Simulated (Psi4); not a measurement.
# CdNH2F (SMILES [NH2][Cd][F]) at MP2/def2-TZVP (core potential, density fitting for correlation, ints tolerance 1e-06, sweep point 3)

Aim: the vertical ionisation energy of CdNH2F at MP2/def2-TZVP (core potential, density fitting for correlation, ints tolerance 1e-06, sweep point 3), from 2 runs. 

Program for the calculation: Psi4 1.11.

4 further runs of the same task are left out: 4 set aside as unsound or not needed.

## 1. The molecule

CdNH2F has 5 atoms, charge 0, and is taken as a singlet. As SMILES, `[NH2][Cd][F]`. Geometry: relaxed at PBE0-D4/def2-TZVP.

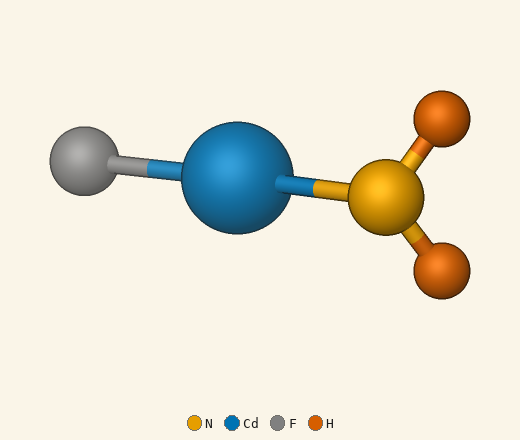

Viewed from a chosen angle; nitrogen amber, cadmium blue, fluorine grey, hydrogen orange.

## 2. The energy at MP2/def2-TZVP (core potential, density fitting for correlation, ints tolerance 1e-06, sweep point 3)

File job.dat:

```
memory 1.6 GB

molecule geom {
  0 1
  N     -0.333400     0.922000    -0.346300
  Cd     0.604700    -0.740300     0.245400
  F      1.652200    -2.274900     0.787100
  H     -0.955600     0.728600    -1.123800
  H     -0.917900     1.290800     0.396200
  units angstrom
  symmetry c1
}

set basis def2-TZVP
set puream true
set scf_type direct
set num_frozen_docc 2
set ints_tolerance 1e-06
set maxiter 60

energy('mp2')
```

Started as:

```bash
$ psi4 -i job.dat -o job.out -n 1
```

job.out:

```text
[...]
    !!!  WARNING: ECP capability is in beta. Please check occupations closely.  !!!
[...]
  Running in c1 symmetry.
[...]
  Nuclear repulsion =  112.883639592005480
[...]
  Multiplicity = 1
[...]
  Nalpha       = 19
  Nbeta        = 19
[...]
    Number of basis functions: 114
[...]
   @DF-RHF iter   1:  -321.73822243436587   -1.38061e+00   6.59932e-03 ADIIS/DIIS
[...]
   @RHF iter  18:  -321.98716854367564   -8.92442e-12   8.56069e-09 DIIS
[...]
    Orbital Energies [Eh]
    ---------------------
    Doubly Occupied:
       1A    -26.183877     2A    -15.535953     3A     -4.854086
       4A     -3.224941     5A     -3.223904     6A     -3.218200
       7A     -1.451784     8A     -1.100619     9A     -0.782545
      10A     -0.782228    11A     -0.778106    12A     -0.777673
      13A     -0.777201    14A     -0.615905    15A     -0.540667
      16A     -0.537893    17A     -0.537654    18A     -0.487130
      19A     -0.391306
[...]
  @RHF Final Energy:  -321.98716854367564
   => Energetics <=
    Nuclear Repulsion Energy =            112.8836395920054798
    One-Electron Energy =                -738.1382728649609817
    Two-Electron Energy =                 303.2674647292798795
    Total Energy =                       -321.9871685436756366
[...]
 Multipole Moments:
 ------------------------------------------------------------------------------------
     Multipole            Electronic (a.u.)      Nuclear  (a.u.)        Total (a.u.)
 ------------------------------------------------------------------------------------
 L = 1.  Multiply by 2.5417464519 to convert [e a0] to [Debye]
 Dipole X            :          1.1716238           -2.1833674           -1.0117437
 Dipole Y            :         -3.1111718            3.6366138            0.5254419
 Dipole Z            :          1.1223729           -1.2916126           -0.1692397
 Magnitude           :                                                    1.1525435
[...]
```

Wall time 8.7 s (1 thread of Intel Xeon Platinum 8259CL at 2.50GHz (Skylake/Cascade Lake), shared host); peak memory 0.23 GiB.

## 3. The doublet cation at the same level

File input.in:

```
memory 1600 MB

molecule {
  1 2
  N     -0.333400     0.922000    -0.346300
  Cd     0.604700    -0.740300     0.245400
  F      1.652200    -2.274900     0.787100
  H     -0.955600     0.728600    -1.123800
  H     -0.917900     1.290800     0.396200
  symmetry c1
}

set {
  basis def2-TZVP
  reference uhf
  puream true
  scf_type direct
  num_frozen_docc 2
  ints_tolerance 1e-06
  maxiter 150
}

e, wfn = energy("mp2", return_wfn=True)
```

Started as:

```bash
$ psi4 -n 1 input.in input.out
```

input.out:

```text
[...]
    !!!  WARNING: ECP capability is in beta. Please check occupations closely.  !!!
[...]
  Running in c1 symmetry.
[...]
  Nuclear repulsion =  112.883639592005480
[...]
  Multiplicity = 2
[...]
  Nalpha       = 19
  Nbeta        = 18
[...]
    Number of basis functions: 114
[...]
   @DF-UHF iter   1:  -321.54173889203690   -1.18413e+00   4.77111e-03 ADIIS/DIIS
[...]
   @UHF iter  23:  -321.68642408896960   -1.30740e-12   5.47554e-09 DIIS
[...]
   @S^2 Observed:                7.594473635E-01
[...]
    Orbital Energies [Eh]
    ---------------------
    Alpha Occupied:
       1A    -26.360426     2A    -15.933447     3A     -5.099762
       4A     -3.470818     5A     -3.469864     6A     -3.466634
       7A     -1.622247     8A     -1.509335     9A     -1.045164
      10A     -1.039564    11A     -1.030683    12A     -1.021842
      13A     -1.021778    14A     -0.966889    15A     -0.877392
      16A     -0.828864    17A     -0.709628    18A     -0.709562
      19A     -0.707565
    Alpha Virtual:
      20A     -0.166226    21A     -0.113365    22A     -0.106237
      23A     -0.063377    24A     -0.015547    25A      0.039688
[...]
  @UHF Final Energy:  -321.68642408896960
   => Energetics <=
    Nuclear Repulsion Energy =            112.8836395920054798
    One-Electron Energy =                -728.4614547448177291
    Two-Electron Energy =                 293.8913910638426614
    Total Energy =                       -321.6864240889696021
  UHF NO Occupations:
  HONO-2 :   17  A 1.9989638
  HONO-1 :   18  A 1.9974332
[...]
 Multipole Moments:
 ------------------------------------------------------------------------------------
     Multipole            Electronic (a.u.)      Nuclear  (a.u.)        Total (a.u.)
 ------------------------------------------------------------------------------------
 L = 1.  Multiply by 2.5417464519 to convert [e a0] to [Debye]
 Dipole X            :         -0.3583668           -2.1833674           -2.5417343
 Dipole Y            :         -0.7049435            3.6366138            2.9316703
 Dipole Z            :          0.2701273           -1.2916126           -1.0214853
 Magnitude           :                                                    4.0122981
[...]
```

Wall time 11 s (1 thread of Intel Xeon Platinum 8259CL at 2.50GHz (Skylake/Cascade Lake), shared host); peak memory 0.24 GiB.

## 4. What came out

At MP2/def2-TZVP (core potential, density fitting for correlation, ints tolerance 1e-06, sweep point 3), 2 core orbitals frozen:

| quantity | value |
| --- | --- |
| singlet CdNH2F: total energy | -322.97068 Eh |
| singlet CdNH2F: HOMO energy (Hartree–Fock orbitals) | -10.65 eV |
| singlet CdNH2F: LUMO energy (Hartree–Fock orbitals) | 1.32 eV |
| singlet CdNH2F: HOMO–LUMO gap (Hartree–Fock orbitals) | 11.97 eV |
| singlet CdNH2F: correlation energy (2 core orbitals frozen) | -983.5 mEh |
| doublet cation: total energy | -322.60555 Eh |
| doublet cation: HOMO energy (Hartree–Fock orbitals) (highest over α and β) | -19.24 eV |
| doublet cation: LUMO energy (Hartree–Fock orbitals) (lowest over α and β) | -6.64 eV |
| doublet cation: correlation energy (2 core orbitals frozen) | -919.1 mEh |
| doublet cation: ⟨S²⟩ of the reference determinant | 0.759 |
| vertical ionisation energy (to the doublet cation) | 9.936 eV |

What this shows: The vertical ionisation energy comes to 9.94 eV (229 kcal/mol).
